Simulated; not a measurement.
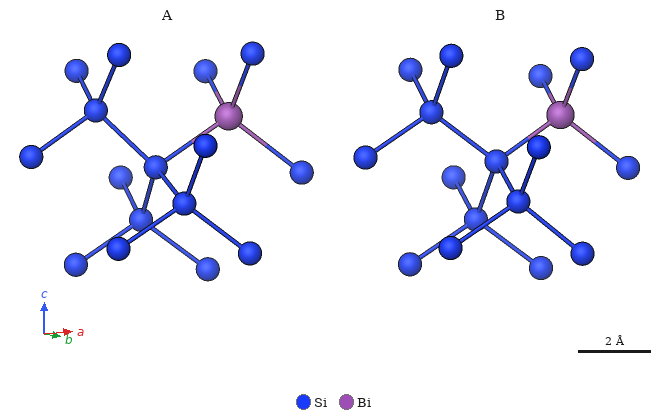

Two geometries of a defect cell of composition Si$_{215}$Bi (cell charge +1), drawn at one scale. One is the start of a relaxation, the other its converged end. Style: ball-and-stick. Shown: the atoms within 4.2 Å of the atom that moves most (axes of the cell of the calculation (origin shifted)), from a free direction.

These are results of DFT, PBEsol, PAW, plane waves, not measurements. Set-up: plane-wave cutoff 420 eV; k-point mesh 1 × 1 × 1; mesh shifted by (0.25, 0.25, 0.25); no spin polarisation; atoms relaxed in a fixed cell; force threshold 0.03 eV/Å; at most 80 steps.

### Which one is relaxed?

Structure A is the relaxed one. The energy falls by 3.575 eV per cell of the calculation in 3 geometry steps. Largest force component: 3.1 eV/Å at the start, 0.012 eV/Å at the end. The largest move is that of a Si atom, 0.29 Å along [−1 −1 −1]. By element the largest moves are Si 0.29 Å, Bi 0.05 Å. The lattice vectors keep their values. Among the contacts that change: Bi–Si 2.304 → 2.623 Å, Bi–Si 2.340 → 2.625 Å, Bi–Si 2.372 → 2.622 Å, Bi–Si 2.432 → 2.622 Å. Bond angles that change, for instance: Si–Si–Si 110.6° → 102.9°, Si–Si–Si 108.5° → 114.6°, Si–Si–Si 108.9° → 102.9°.

Limits of the set-up: the cell is charged, on a uniform background, and energies carry no finite-size correction.

Run time: the PBEsol relaxation behind this (216 atoms in its input) took 10 s of wall time on one NVIDIA GB200 GPU, with 8 threads of Arm Neoverse V2. Launch command: `dft run in.yaml --threads 8 --pin off --max-ram 118750MiB --runs-dir r --events-out ev --progress --plain --backend cuda --devices 0, --max-vram 170GiB`. The host was shared, so the time is rough. The program was a development build.
